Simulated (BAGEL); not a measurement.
# HF/3-21G (density fitting with qzvpp-jkfit) run of ScNH2Cl2 (SMILES [NH2][Sc]([Cl])[Cl])

Aim: the energy change on altering one bond length of ScNH2Cl2 at HF/3-21G (density fitting with qzvpp-jkfit), from 2 runs. 

The results are computed with BAGEL 1.2.2.

6 further runs of the same task are left out: 2 that didn't finish, 4 set aside as unsound or not needed.

## Step 1: The system as given

The species is ScNH2Cl2 (6 atoms), meant as a singlet with charge 0. As SMILES, `[NH2][Sc]([Cl])[Cl]`. Geometry: relaxed at PBE0-D4/def2-TZVP. This is one conformer, not always the lowest.

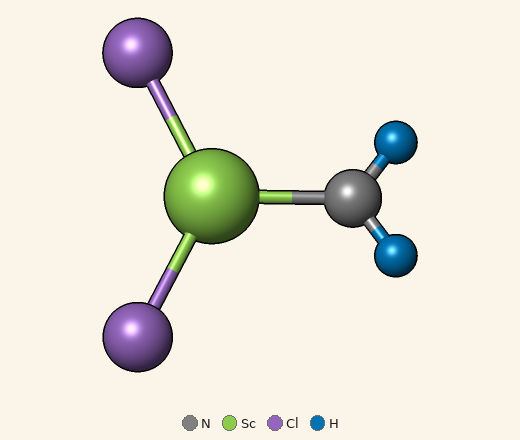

The structure, seen from a chosen angle (nitrogen grey, scandium green, chlorine purple, hydrogen blue).

## Step 2: The energy at HF/3-21G (density fitting with qzvpp-jkfit)

Input file input.json:

```json
{ "bagel": [

{
  "title": "molecule",
  "basis": "3-21g.json",
  "df_basis": "qzvpp-jkfit",
  "angstrom": true,
  "geometry": [
    { "atom": "N", "xyz": [   -0.211600,    1.079800,   -0.010300 ] },
    { "atom": "Sc", "xyz": [    0.169700,   -0.822600,   -0.004900 ] },
    { "atom": "Cl", "xyz": [    2.037200,   -1.484600,    1.163400 ] },
    { "atom": "Cl", "xyz": [   -1.297000,   -2.158400,   -1.168800 ] },
    { "atom": "H", "xyz": [    0.335500,    1.795800,    0.452100 ] },
    { "atom": "H", "xyz": [   -0.991700,    1.526100,   -0.477500 ] }
  ]
},
{ "title": "hf" },
{ "title": "print", "file": "orbitals.molden", "orbitals": true }

]}
```

The basis set 3-21G is read from a file made from the Basis Set Exchange's data (not shown).

Started as:

```console
$ BAGEL_NUM_THREADS=1 BAGEL input.json > input.out
```

The program printed:

```text
* using 1 threads per process

  ===============================================================
  ===============================================================

  *** Geometry ***

  { "atom" : "N", "xyz" : [     -0.399866,      2.040526,     -0.019464 ] },
  { "atom" : "Sc", "xyz" : [      0.320687,     -1.554489,     -0.009260 ] },
  { "atom" : "Cl", "xyz" : [      3.849750,     -2.805487,      2.198507 ] },
  { "atom" : "Cl", "xyz" : [     -2.450975,     -4.078785,     -2.208712 ] },
  { "atom" : "H", "xyz" : [      0.634003,      3.393570,      0.854345 ] },
  { "atom" : "H", "xyz" : [     -1.874041,      2.883911,     -0.902344 ] },

  Number of auxiliary basis functions:      633

  Since a DF basis is specified, we compute 2- and 3-index integrals:
    o Being stored without compression. Storage requirement is 0.022 GB

  Number of basis functions:       66
  Number of electrons      :       64

    * METHOD: MOLECULE                             0.31

  *** RHF ***

  === Nuclear Repulsion ===
   301.0579350243

      * DIIS with orbital gradients will be used.

  === RHF iteration (3-21g.json) ===
      0      -1725.97159734          0.02184292           0.09
      1      -1726.11160479          0.01501303           0.09
      2      -1726.18347365          0.00098957           0.09
      3      -1726.18427346          0.00032216           0.09
      4      -1726.18436845          0.00010176           0.10
      5      -1726.18438011          0.00002121           0.09
      6      -1726.18438058          0.00000340           0.09
      7      -1726.18438060          0.00000105           0.09
      8      -1726.18438060          0.00000054           0.09
      9      -1726.18438060          0.00000020           0.09
     10      -1726.18438060          0.00000007           0.09
     11      -1726.18438060          0.00000003           0.09
     12      -1726.18438060          0.00000001           0.09
    * SCF iteration converged.

    * Permanent dipole moment:
           (    0.319620,    -1.592391,     0.004015) a.u.

    * METHOD: HF                                   1.34

    * METHOD: PRINT                                0.01

  ===============================================================
```

Wall time 1.9 s (1 thread of Arm Neoverse V2, shared host); peak memory 0.13 GiB.

## Step 3: The distorted shape at the same level

Input file job.json:

```json
{ "bagel" : [

{
  "title" : "molecule",
  "basis" : "3-21g.json",
  "df_basis" : "qzvpp-jkfit",
  "angstrom" : true,
  "geometry" : [
    { "atom" : "N", "xyz" : [       0.961765,       2.148445,       0.920824 ] },
    { "atom" : "Sc", "xyz" : [       1.343065,       0.246045,       0.926224 ] },
    { "atom" : "Cl", "xyz" : [       3.210565,      -0.415955,       2.094524 ] },
    { "atom" : "Cl", "xyz" : [      -1.297000,      -2.158400,      -1.168800 ] },
    { "atom" : "H", "xyz" : [       1.508865,       2.864445,       1.383224 ] },
    { "atom" : "H", "xyz" : [       0.181665,       2.594745,       0.453624 ] }
  ]
},

{
  "title" : "hf"
},

{
  "title" : "print",
  "file" : "orbitals.molden",
  "orbitals" : true
}

]}
```

The basis set 3-21G is read from a file made from the Basis Set Exchange's data (not shown).

Started as:

```console
$ BAGEL_NUM_THREADS=1 BAGEL job.json > job.out
```

The program printed:

```text
* using 1 threads per process

  ===============================================================
  ===============================================================

  *** Geometry ***

  { "atom" : "N", "xyz" : [      1.817472,      4.059973,      1.740105 ] },
  { "atom" : "Sc", "xyz" : [      2.538025,      0.464958,      1.750310 ] },
  { "atom" : "Cl", "xyz" : [      6.067089,     -0.786041,      3.958077 ] },
  { "atom" : "Cl", "xyz" : [     -2.450975,     -4.078785,     -2.208712 ] },
  { "atom" : "H", "xyz" : [      2.851342,      5.413017,      2.613915 ] },
  { "atom" : "H", "xyz" : [      0.343297,      4.903357,      0.857225 ] },

  Number of auxiliary basis functions:      633

  Since a DF basis is specified, we compute 2- and 3-index integrals:
    o Being stored without compression. Storage requirement is 0.022 GB

  Number of basis functions:       66
  Number of electrons      :       64

    * METHOD: MOLECULE                             0.30

  *** RHF ***

  === Nuclear Repulsion ===
   246.9238479319

      * DIIS with orbital gradients will be used.

  === RHF iteration (3-21g.json) ===
      0      -1725.79196171          0.02205660           0.09
      1      -1725.94495975          0.01771009           0.09
      2      -1726.05202855          0.00118707           0.09
      3      -1726.05349383          0.00041264           0.09
      4      -1726.05369007          0.00013783           0.10
      5      -1726.05371683          0.00003999           0.09
      6      -1726.05371935          0.00001029           0.09
      7      -1726.05371958          0.00000386           0.08
      8      -1726.05371961          0.00000219           0.09
      9      -1726.05371962          0.00000084           0.08
     10      -1726.05371962          0.00000035           0.08
     11      -1726.05371962          0.00000014           0.08
     12      -1726.05371962          0.00000006           0.08
     13      -1726.05371962          0.00000002           0.08
     14      -1726.05371962          0.00000001           0.09
    * SCF iteration converged.

    * Permanent dipole moment:
           (   -2.115809,    -3.846990,    -1.933229) a.u.

    * METHOD: HF                                   1.50

    * METHOD: PRINT                                0.01

  ===============================================================
```

Run time: 2.1 s. Hardware: 1 thread of Arm Neoverse V2, shared host; peak memory 0.13 GiB.

## Step 4: What came out

At HF/3-21G (density fitting with qzvpp-jkfit):

| quantity | value |
| --- | --- |
| first shape: total energy | -1726.18438 Eh |
| first shape: dipole moment | 4.13 D |
| first shape: HOMO energy | -11.41 eV |
| first shape: LUMO energy | 0.26 eV |
| first shape: HOMO–LUMO gap | 11.68 eV |
| distorted shape: total energy | -1726.05372 Eh |
| distorted shape: dipole moment | 12.19 D |
| distorted shape: HOMO energy | -8.44 eV |
| distorted shape: LUMO energy | -1.56 eV |
| distorted shape: HOMO–LUMO gap | 6.88 eV |
| energy change with the Sc2–Cl4 bond stretched from 2.300 to 4.140 Å | 3.555 eV |

What this shows: One bond (distorted shape) is far stretched, which a spin-restricted single reference describes badly; a broken-symmetry solution may lie lower. With the Sc2–Cl4 bond stretched from 2.300 to 4.140 Å the energy rises by 3.56 eV (82 kcal/mol). The first shape isn't relaxed at this level, so the change isn't measured from a minimum. A restricted reference can't describe the breaking bond well at this length.
